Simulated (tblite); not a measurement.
**C5H13FSi2: geometry relaxation (part 1 of 4)**

The run: geometry relaxation of C5H13FSi2. Method and program: GFN2-xTB geometry optimisation, gas phase (tblite 0.8.0).

It belongs to a series of runs on one base structure; here: H on Si replaced by CH3.

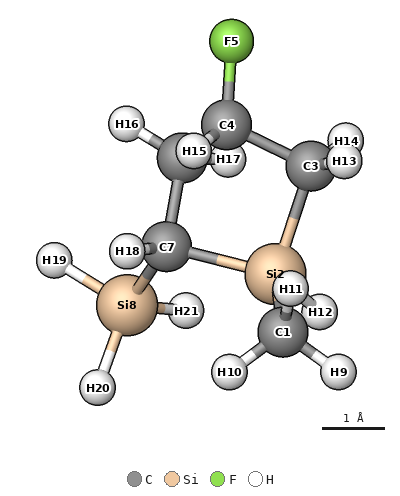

Figure 1. The structure as given in the input (ball-and-stick view, seen at a tilt; atoms are numbered from 1 in the order of the input).

### Input
```
{"job": {"kind": "relax", "xc": "GFN2-xTB", "basis": "xTB"}, "charge": 0, "multiplicity": 1}
C     -1.944400    -1.249400    -1.031500
Si    -0.744400    -0.728200     0.260400
C     -1.320500     0.906300     0.983600
C     -0.341600     1.827300     0.246900
F     -0.355700     3.101700     0.731700
C      1.007800     1.144300     0.439800
C      0.867100    -0.073400    -0.464000
Si     2.298300    -1.222300    -0.198100
H     -2.623000    -2.040300    -0.640900
H     -1.469400    -1.646800    -1.947100
H     -2.601900    -0.381800    -1.312900
H     -0.517000    -1.736800     1.305200
H     -2.374300     1.127000     0.708500
H     -1.132700     0.973700     2.068200
H     -0.563800     1.748400    -0.833100
H      1.854400     1.784500     0.183000
H      1.024400     0.770800     1.478200
H      0.711300     0.207100    -1.522000
H      3.516500    -0.421400    -0.418600
H      2.342200    -2.303700    -1.198500
H      2.357800    -1.770000     1.160900
```

The first line tells a small driver script what to run in tblite; the rest is the geometry in Å.

Command:
```bash
OMP_NUM_THREADS=1 python <driver script> task.json out
```

### What the program printed
```
step      E/eV     max force
  0    -693.75491    2.183
  1    -693.91442    0.985
  2    -694.00590    0.750
  3    -694.07451    0.648
  4    -694.13730    0.519
  5    -694.16882    0.405
  6    -694.19269    0.403
  7    -694.21445    0.335
  8    -694.23466    0.262
  9    -694.25354    0.363
 10    -694.27110    0.365
 11    -694.28863    0.298
 12    -694.30565    0.347
 13    -694.31900    0.251
 14    -694.32836    0.268
 15    -694.33600    0.225
 16    -694.34316    0.188
 17    -694.34925    0.158
 18    -694.35352    0.153
 19    -694.35664    0.148
 20    -694.35984    0.139
 21    -694.36331    0.160
 22    -694.36613    0.110
 23    -694.36795    0.104
 24    -694.36942    0.093
 25    -694.37121    0.125
 26    -694.37327    0.117
 27    -694.37503    0.106
 28    -694.37626    0.084
 29    -694.37729    0.087
 30    -694.37847    0.101
 31    -694.37984    0.098
 32    -694.38122    0.113
 33    -694.38266    0.096
 34    -694.38434    0.141
 35    -694.38610    0.140
 36    -694.38745    0.087
 37    -694.38831    0.061
 38    -694.38898    0.058
 39    -694.38969    0.075
 40    -694.39034    0.067
 41    -694.39079    0.044
 42    -694.39107    0.039
 43    -694.39134    0.040
 44    -694.39163    0.044
 45    -694.39191    0.045
 46    -694.39218    0.043
 47    -694.39249    0.041
 48    -694.39289    0.045
 49    -694.39333    0.051
 50    -694.39379    0.058
 51    -694.39433    0.051
 52    -694.39504    0.063
 53    -694.39592    0.071
 54    -694.39679    0.073
 55    -694.39751    0.049
 56    -694.39809    0.045
 57    -694.39871    0.048
 58    -694.39941    0.068
 59    -694.40011    0.070
 60    -694.40060    0.066
 61    -694.40130    0.058
 62    -694.40196    0.054
 63    -694.40242    0.051
 64    -694.40284    0.047
 65    -694.40327    0.059
 66    -694.40377    0.063
 67    -694.40425    0.051
 68    -694.40465    0.049
 69    -694.40503    0.055
 70    -694.40544    0.048
 71    -694.40583    0.047
 72    -694.40617    0.049
 73    -694.40651    0.049
 74    -694.40678    0.082
 75    -694.40732    0.068
 76    -694.40792    0.042
 77    -694.40875    0.050
 78    -694.40932    0.057
 79    -694.41030    0.051
 80    -694.41095    0.041
 81    -694.41130    0.034
 82    -694.41148    0.041
 83    -694.41167    0.031
 84    -694.41193    0.025
 85    -694.41211    0.024
 86    -694.41234    0.032
 87    -694.41255    0.034
 88    -694.41275    0.026
 89    -694.41290    0.024
 90    -694.41298    0.019
 91    -694.41305    0.016
 92    -694.41311    0.014
 93    -694.41317    0.013
 94    -694.41322    0.014
 95    -694.41326    0.015
 96    -694.41331    0.014
 97    -694.41335    0.010
 98    -694.41338    0.010
 99    -694.41340    0.009
```

### Trajectory as extended XYZ (Å, eV, eV/Å), 39 of the 100 frames kept, from step=0 to step=99
```
21
Properties=species:S:1:pos:R:3:forces:R:3 step=0 energy=-693.75491
C    -1.9444   -1.2494   -1.0315   -1.7360  -0.4610  -1.2410
Si   -0.7444   -0.7282    0.2604    0.1750  -0.7400   0.6830
C    -1.3205    0.9063    0.9836   -0.4570   0.5140  -0.0830
C    -0.3416    1.8273    0.2469   -0.0030  -0.9120   0.4830
F    -0.3557    3.1017    0.7317   -0.1710   0.3730  -0.2560
C     1.0078    1.1443    0.4398   -0.2950   0.0470  -0.2940
C     0.8671   -0.0734   -0.4640   -0.2290  -0.1300  -0.0110
Si    2.2983   -1.2223   -0.1981    1.2990  -0.5080  -0.3880
H    -2.6230   -2.0403   -0.6409    0.4840   0.5770  -0.3810
H    -1.4694   -1.6468   -1.9471   -0.3490   0.2480   0.5160
H    -2.6019   -0.3818   -1.3129    0.5970  -0.9050   0.0560
H    -0.5170   -1.7368    1.3052    0.0000  -0.0140   0.0190
H    -2.3743    1.1270    0.7085    0.6370   0.1200   0.5940
H    -1.1327    0.9737    2.0682   -0.4540   0.2060  -0.4910
H    -0.5638    1.7484   -0.8331   -0.1460   1.0620   0.3130
H     1.8544    1.7845    0.1830   -0.0690  -0.0480   0.2260
H     1.0244    0.7708    1.4782    0.6310   0.5570  -0.3220
H     0.7113    0.2071   -1.5220    0.3590  -0.0190   0.4170
H     3.5165   -0.4214   -0.4186   -0.0100  -0.0680   0.0720
H     2.3422   -2.3037   -1.1985   -0.1570   0.0690   0.1610
H     2.3578   -1.7700    1.1609   -0.1050   0.0310  -0.0730
21
Properties=species:S:1:pos:R:3:forces:R:3 step=3 energy=-694.07451
C    -1.9934   -1.2664   -1.0654    0.4800   0.0170   0.4020
Si   -0.7618   -0.7672    0.2724   -0.1190   0.0510  -0.1660
C    -1.3294    0.9109    0.9782    0.0910  -0.3520  -0.0690
C    -0.3482    1.8037    0.2659    0.0330   0.3660  -0.1650
F    -0.3666    3.1132    0.7133   -0.0510  -0.0560   0.0640
C     0.9986    1.1406    0.4245    0.1090  -0.0950   0.0020
C     0.8685   -0.1010   -0.4517    0.1270  -0.2860   0.2220
Si    2.3610   -1.2424   -0.2167   -0.1270   0.0850   0.0880
H    -2.6191   -2.0294   -0.6601   -0.4840  -0.4300  -0.0260
H    -1.4884   -1.6398   -1.9342    0.0320  -0.1880  -0.3740
H    -2.5885   -0.4159   -1.3236   -0.3840   0.2690  -0.3090
H    -0.5155   -1.7486    1.3173   -0.0190  -0.1990   0.1770
H    -2.3550    1.1444    0.7436   -0.2950   0.2490   0.0850
H    -1.1650    0.9903    2.0453   -0.1430   0.0930   0.1840
H    -0.5755    1.8237   -0.8081   -0.1480   0.4520   0.0390
H     1.8468    1.7831    0.1939   -0.0610   0.0550  -0.1570
H     1.0721    0.8092    1.4605    0.3550   0.1980   0.1130
H     0.7358    0.2054   -1.4981    0.1760  -0.1290   0.1720
H     3.5305   -0.4192   -0.4158    0.4410   0.1620  -0.0390
H     2.3323   -2.3093   -1.1956   -0.0330  -0.2520  -0.1550
H     2.3519   -1.7683    1.1538    0.0190  -0.0110  -0.0870
21
Properties=species:S:1:pos:R:3:forces:R:3 step=5 energy=-694.16882
C    -1.9991   -1.2769   -1.0655   -0.0340  -0.0620  -0.0090
Si   -0.7760   -0.7876    0.2727    0.1860   0.1290   0.1070
C    -1.3317    0.8967    0.9720   -0.1130   0.1520   0.0540
C    -0.3500    1.8095    0.2676    0.0350   0.0980  -0.0900
F    -0.3758    3.1177    0.7100    0.0430  -0.0090   0.4030
C     1.0000    1.1339    0.4170    0.0980   0.0970   0.1370
C     0.8766   -0.1319   -0.4309    0.0360   0.1460   0.1240
Si    2.3916   -1.2492   -0.2235   -0.1410   0.0990   0.0100
H    -2.6452   -2.0473   -0.6752   -0.2100  -0.1360  -0.1400
H    -1.4987   -1.6472   -1.9478   -0.0200  -0.1480  -0.1260
H    -2.6023   -0.4230   -1.3480   -0.1250  -0.0220  -0.0930
H    -0.5167   -1.7672    1.3344   -0.0960  -0.0460  -0.0050
H    -2.3607    1.1696    0.7690   -0.1590   0.0590  -0.1120
H    -1.1922    1.0048    2.0427    0.0700  -0.0680   0.1450
H    -0.5920    1.8955   -0.7933   -0.0840   0.0050  -0.2250
H     1.8391    1.7860    0.1876    0.0200   0.0620  -0.4000
H     1.1221    0.8443    1.4582    0.0770   0.0430   0.2210
H     0.7614    0.1945   -1.4727    0.0580  -0.2350   0.0790
H     3.5658   -0.4091   -0.4166    0.2110  -0.0180  -0.0310
H     2.3247   -2.3275   -1.2028    0.0430  -0.0860  -0.0400
H     2.3503   -1.7685    1.1447    0.1030  -0.0610  -0.0090
21
Properties=species:S:1:pos:R:3:forces:R:3 step=8 energy=-694.23466
C    -2.0098   -1.2933   -1.0703   -0.1450  -0.0640  -0.1360
Si   -0.7756   -0.7877    0.2825   -0.2390  -0.0050  -0.0260
C    -1.3448    0.9085    0.9732    0.0020   0.0990  -0.0310
C    -0.3508    1.8246    0.2645   -0.0530  -0.0300   0.2000
F    -0.3751    3.1166    0.7596    0.0660  -0.0510   0.2190
C     1.0101    1.1466    0.4262   -0.0680   0.1750  -0.0700
C     0.8869   -0.1340   -0.3990   -0.0290   0.0680   0.0590
Si    2.4048   -1.2449   -0.2288    0.1950  -0.0680   0.0030
H    -2.6832   -2.0700   -0.7061    0.1250   0.1420  -0.1200
H    -1.5120   -1.6690   -1.9649   -0.0810  -0.0180   0.1820
H    -2.6220   -0.4383   -1.3733    0.1220  -0.2230   0.0640
H    -0.5313   -1.7843    1.3439   -0.1190   0.0750  -0.1020
H    -2.3796    1.1923    0.7717    0.1220  -0.0450  -0.0720
H    -1.2019    1.0063    2.0528    0.0460  -0.0300  -0.1440
H    -0.6095    1.9433   -0.8029    0.1250  -0.0930   0.2060
H     1.8356    1.7952    0.1318   -0.0330   0.0100  -0.1850
H     1.1646    0.8788    1.4787   -0.0450   0.2020  -0.1220
H     0.7845    0.1586   -1.4479   -0.0510  -0.0530  -0.0200
H     3.6097   -0.4109   -0.4205   -0.1340  -0.2160  -0.0080
H     2.3260   -2.3447   -1.2081    0.0570   0.1740   0.1250
H     2.3644   -1.7769    1.1366    0.1380  -0.0510  -0.0210
21
Properties=species:S:1:pos:R:3:forces:R:3 step=10 energy=-694.27110
C    -2.0224   -1.3074   -1.0797    0.1300   0.0230   0.0980
Si   -0.7913   -0.7842    0.2855   -0.1610  -0.0020  -0.1470
C    -1.3526    0.9223    0.9720    0.0860  -0.2060  -0.0680
C    -0.3540    1.8352    0.2760    0.0440   0.0420   0.1430
F    -0.3685    3.1114    0.8124    0.0190  -0.0020   0.0580
C     1.0128    1.1679    0.4277   -0.0340  -0.0540  -0.1810
C     0.8910   -0.1288   -0.3743   -0.0690  -0.1700  -0.0370
Si    2.4210   -1.2447   -0.2293   -0.0630  -0.0050   0.1480
H    -2.7007   -2.0769   -0.7337    0.0070  -0.0560   0.0730
H    -1.5246   -1.6865   -1.9649    0.0740  -0.0510   0.0140
H    -2.6281   -0.4613   -1.3854   -0.0270   0.0560  -0.0370
H    -0.5513   -1.7887    1.3409   -0.1340   0.0880  -0.0930
H    -2.3851    1.2030    0.7645    0.0940   0.0040  -0.0280
H    -1.2020    1.0035    2.0508   -0.0220   0.0090  -0.1110
H    -0.6105    1.9621   -0.7949    0.1360   0.0140   0.3380
H     1.8308    1.8027    0.0785   -0.1070   0.0270   0.0080
H     1.1857    0.9155    1.4843   -0.0150   0.2700  -0.2380
H     0.7937    0.1304   -1.4342   -0.0840   0.0620   0.0240
H     3.6285   -0.4289   -0.4243   -0.0580  -0.1210  -0.0310
H     2.3324   -2.3424   -1.2027    0.0400   0.1290   0.0500
H     2.3860   -1.7872    1.1305    0.1440  -0.0570   0.0190
21
Properties=species:S:1:pos:R:3:forces:R:3 step=13 energy=-694.31900
C    -2.0332   -1.3258   -1.0878   -0.0170   0.0080  -0.0350
Si   -0.8227   -0.7826    0.2746    0.1910  -0.0090  -0.0500
C    -1.3546    0.9197    0.9630    0.0260  -0.0300   0.0270
C    -0.3510    1.8495    0.3086    0.0570  -0.0180  -0.0670
F    -0.3578    3.1051    0.8918    0.0140  -0.0410   0.0250
C     1.0135    1.1861    0.4072    0.0540  -0.1220  -0.0110
C     0.8855   -0.1416   -0.3478   -0.0510  -0.0100  -0.0910
Si    2.4325   -1.2449   -0.2110   -0.2200   0.0430   0.1130
H    -2.7218   -2.0930   -0.7595    0.0140  -0.0810   0.1840
H    -1.5299   -1.7164   -1.9627    0.1410  -0.0270  -0.0510
H    -2.6384   -0.4862   -1.4079   -0.0400   0.1170  -0.0850
H    -0.5977   -1.7841    1.3258   -0.1200  -0.0120   0.0160
H    -2.3790    1.2187    0.7523    0.0040   0.0130  -0.0310
H    -1.2076    0.9988    2.0369   -0.0600  -0.0860   0.1180
H    -0.5982    1.9978   -0.7468   -0.0690   0.2050  -0.0930
H     1.8096    1.8169    0.0069   -0.0710   0.0260  -0.0140
H     1.2176    1.0001    1.4632    0.1240   0.0260   0.0050
H     0.7951    0.1002   -1.4121   -0.0910   0.0540  -0.0450
H     3.6493   -0.4664   -0.4339    0.0270   0.0440  -0.0260
H     2.3452   -2.3247   -1.1911   -0.0120  -0.0200  -0.0720
H     2.4347   -1.8103    1.1298    0.0990  -0.0800   0.1820
21
Properties=species:S:1:pos:R:3:forces:R:3 step=16 energy=-694.34316
C    -2.0412   -1.3349   -1.0979   -0.0040   0.0060  -0.0490
Si   -0.8243   -0.7847    0.2622   -0.0880  -0.0030   0.0440
C    -1.3522    0.9151    0.9612   -0.0190   0.0600   0.0130
C    -0.3455    1.8544    0.3191   -0.0710  -0.0040  -0.0280
F    -0.3489    3.0949    0.9368    0.0640  -0.0590   0.0320
C     1.0181    1.1861    0.3940   -0.0260   0.1320   0.0270
C     0.8784   -0.1483   -0.3449    0.0670   0.1110  -0.0230
Si    2.4209   -1.2448   -0.1883    0.1460  -0.1120  -0.0140
H    -2.7265   -2.1071   -0.7511    0.1410   0.1210   0.0310
H    -1.5180   -1.7343   -1.9641   -0.0410   0.0250   0.0670
H    -2.6456   -0.4902   -1.4301    0.0730  -0.1210  -0.0220
H    -0.6387   -1.7841    1.3204   -0.0670  -0.0470   0.0350
H    -2.3724    1.2277    0.7428    0.0230  -0.0400  -0.0090
H    -1.2196    0.9847    2.0409   -0.0300  -0.0850  -0.0050
H    -0.6002    2.0454   -0.7292   -0.0670   0.0990  -0.0560
H     1.7897    1.8268   -0.0339    0.0340  -0.0130  -0.0770
H     1.2526    1.0479    1.4504    0.0950  -0.1380   0.0120
H     0.7841    0.0919   -1.4079   -0.0340   0.0220  -0.0900
H     3.6575   -0.4833   -0.4408   -0.1640  -0.0060   0.0460
H     2.3495   -2.3147   -1.1911   -0.0500   0.0300   0.0360
H     2.4734   -1.8315    1.1510    0.0170   0.0230   0.0290
21
Properties=species:S:1:pos:R:3:forces:R:3 step=18 energy=-694.35352
C    -2.0419   -1.3367   -1.1038    0.1280   0.0370   0.0750
Si   -0.8267   -0.7843    0.2590   -0.0460   0.0380   0.0450
C    -1.3517    0.9159    0.9618   -0.0160  -0.0300  -0.0400
C    -0.3468    1.8566    0.3196   -0.0210   0.0530   0.0450
F    -0.3401    3.0860    0.9573    0.0340   0.0300   0.0400
C     1.0195    1.1925    0.3902   -0.0040   0.0390  -0.0580
C     0.8791   -0.1432   -0.3480    0.0330  -0.0220   0.0180
Si    2.4194   -1.2511   -0.1772    0.0350  -0.0390  -0.0170
H    -2.7178   -2.1058   -0.7407    0.0590   0.0640  -0.0080
H    -1.5124   -1.7403   -1.9614   -0.0410  -0.0150   0.0070
H    -2.6444   -0.4965   -1.4418    0.0200  -0.0760  -0.0400
H    -0.6621   -1.7869    1.3204   -0.0440  -0.0210   0.0040
H    -2.3688    1.2277    0.7367   -0.0360  -0.0250   0.0140
H    -1.2265    0.9709    2.0446   -0.0060  -0.0220  -0.0770
H    -0.6064    2.0719   -0.7277   -0.0260   0.0020   0.0890
H     1.7833    1.8304   -0.0551    0.0480   0.0100  -0.0400
H     1.2733    1.0555    1.4456    0.0150  -0.0980  -0.0970
H     0.7746    0.0919   -1.4143    0.0360   0.0000   0.0100
H     3.6484   -0.4893   -0.4406   -0.0850   0.0360   0.0500
H     2.3474   -2.3089   -1.1899   -0.0600  -0.0220   0.0350
H     2.4918   -1.8394    1.1650   -0.0240   0.0610  -0.0540
```

The GFN2-xTB geometry optimisation behind this (21 atoms in its input) needed 1.1 s of wall time on one thread of Arm Neoverse V1, with a peak memory of 0.18 GiB. The host was shared, so the time is rough.
